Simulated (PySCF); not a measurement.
**NMR shielding calculation of C₄H₅F₃S**

- system: C₄H₅F₃S
- method: GIAO HSE06/6-31G* NMR shielding, non-relativistic, gas phase (PySCF 2.14.0)

The geometry comes from this level: GFN2-xTB. Figures and captions count atoms from 1; the log counts them from 0 in places.

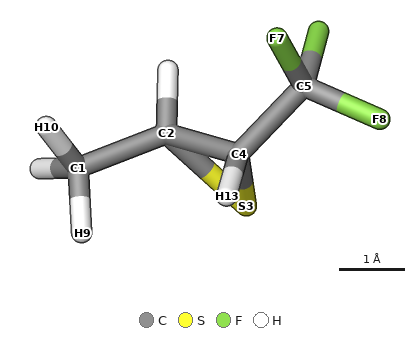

**Figure 1.** The structure as given in the input (stick view, seen at a tilt; atoms are numbered from 1 in the order of the input). Bond lengths as drawn: C–C 1.49 to 1.51 Å, C–F 1.34 to 1.35 Å, C–H 1.09 Å and C–S 1.80 to 1.81 Å.

Input
```
{"job": {"kind": "nmr", "xc": "HSE06", "basis": "6-31G*", "pop": false}, "charge": 0, "multiplicity": 1}
C     -1.964333    -0.098279     0.242645
C     -0.539872     0.104075     0.672215
S      0.126631     1.787253     0.701689
C      0.509862     0.378474    -0.347663
C      1.870633    -0.252126    -0.203371
F      2.248984    -0.418253     1.066557
F      1.886296    -1.476054    -0.768791
F      2.830613     0.453676    -0.813273
H     -2.218729     0.571974    -0.574783
H     -2.104011    -1.127239    -0.085392
H     -2.637538     0.095103     1.074146
H     -0.232650    -0.486724     1.529978
H      0.219727     0.468607    -1.390277
```

The first line tells a small driver script what to run in PySCF; the rest is the geometry in Å.

Run as:
```bash
OMP_NUM_THREADS=1 python <driver script> task.json out
```

The program's output
```
coarse grid: 12328 points
cycle   1  E = -852.4701951599  dE =  1.268e+00  |g| = 8.916e-01  |ddm| = 3.570e+00
cycle   2  E = -852.2916099209  dE =  1.786e-01  |g| = 1.387e+00  |ddm| = 1.437e+00
cycle   3  E = -852.6118634050  dE = -3.203e-01  |g| = 9.159e-02  |ddm| = 9.304e-01
cycle   4  E = -852.6133912655  dE = -1.528e-03  |g| = 4.825e-02  |ddm| = 1.443e-01
cycle   5  E = -852.6139584515  dE = -5.672e-04  |g| = 1.364e-02  |ddm| = 7.209e-02
cycle   6  E = -852.6140117017  dE = -5.325e-05  |g| = 3.065e-03  |ddm| = 2.269e-02
cycle   7  E = -852.6140138291  dE = -2.127e-06  |g| = 8.202e-04  |ddm| = 3.444e-03
final grid: 118256 points
cycle   8  E = -852.5796984343  dE = -3.450e-05  |g| = 1.382e-02  |ddm| = 2.660e-02
cycle   9  E = -852.5796614351  dE =  3.700e-05  |g| = 2.000e-02  |ddm| = 2.370e-02
cycle  10  E = -852.5797294150  dE = -6.798e-05  |g| = 1.854e-03  |ddm| = 1.588e-02
cycle  11  E = -852.5797302960  dE = -8.810e-07  |g| = 3.640e-04  |ddm| = 2.818e-03
cycle  12  E = -852.5797303281  dE = -3.212e-08  |g| = 1.014e-04  |ddm| = 4.471e-04
cycle  13  E = -852.5797303301  dE = -2.006e-09  |g| = 3.283e-05  |ddm| = 1.240e-04
cycle  14  E = -852.5797303304  dE = -2.603e-10  |g| = 7.768e-06  |ddm| = 4.375e-05
```

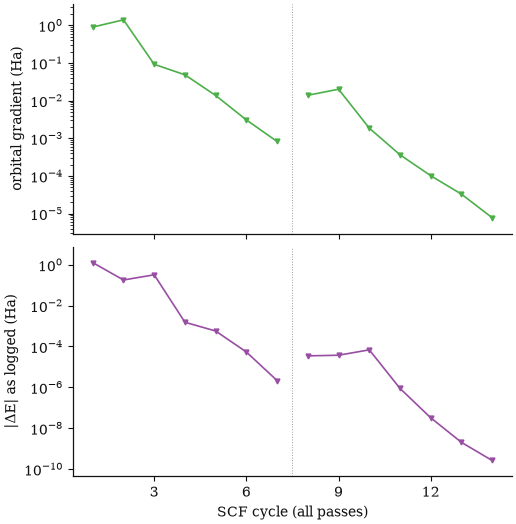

**Figure 2.** Convergence of the self-consistent field: orbital gradient and size of the energy change against the SCF cycle. The dotted line marks the change from a coarse to the final integration grid. The first 7 cycles use a coarse grid, the final grid takes over at cycle 8, and the field converges after 14 cycles in all.

```
converged SCF energy = -852.5797303304

GIAO shielding tensors (ppm)
atom      isotropic    diamagn.    paramagn.     s11        s22        s33       span
  0 C      174.005     248.188     -74.183    154.711    169.559    197.745     43.033
  1 C      162.876     250.807     -87.932    125.435    172.733    190.459     65.024
  2 S      683.397    1055.354    -371.957    265.835    730.648   1053.708    787.873
  3 C      156.473     255.736     -99.264    126.791    151.544    191.082     64.291
  4 C       69.643     240.894    -171.251     64.598     70.622     73.709      9.111
  5 F      291.937     473.863    -181.925    215.232    297.745    362.835    147.603
  6 F      269.512     473.704    -204.192    184.291    271.021    353.224    168.933
  7 F      273.065     469.595    -196.530    192.166    273.803    353.226    161.060
  8 H       31.680      29.929       1.751     26.850     30.077     38.111     11.261
  9 H       30.516      29.819       0.697     25.445     28.147     37.957     12.512
 10 H       30.533      29.042       1.490     25.903     28.031     37.664     11.761
 11 H       29.340      30.852      -1.512     22.646     28.695     36.680     14.033
 12 H       29.581      30.994      -1.412     23.516     28.568     36.660     13.144
```

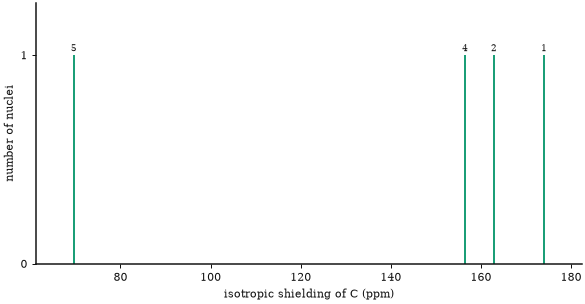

**Figure 3.** Isotropic shieldings of the carbon nuclei in this fixed geometry, labelled by atom number; shielding grows to the right, so chemical shift grows to the left. The least shielded is C5 (69.6 ppm), the most shielded C1 (174.0 ppm).

Key numbers

```csv
quantity,value
outcome,converged
total energy,−852.579730 hartree
HOMO,−6.52 eV
LUMO,−0.43 eV
dipole moment,2.62 D
"isotropic shielding, C",69.6 to 174.0 ppm
"isotropic shielding, S",683.4 ppm
"isotropic shielding, F",269.5 to 291.9 ppm
"isotropic shielding, H",29.3 to 31.7 ppm
hardware,"1 CPU thread, shared host"
wall time,27 s
peak memory,0.7 GiB
```

Remarks

Settings chosen away from the usual ones: HSE06/6-31G*.

Hardware used: one thread of Arm Neoverse V2. The machine was shared with other jobs.
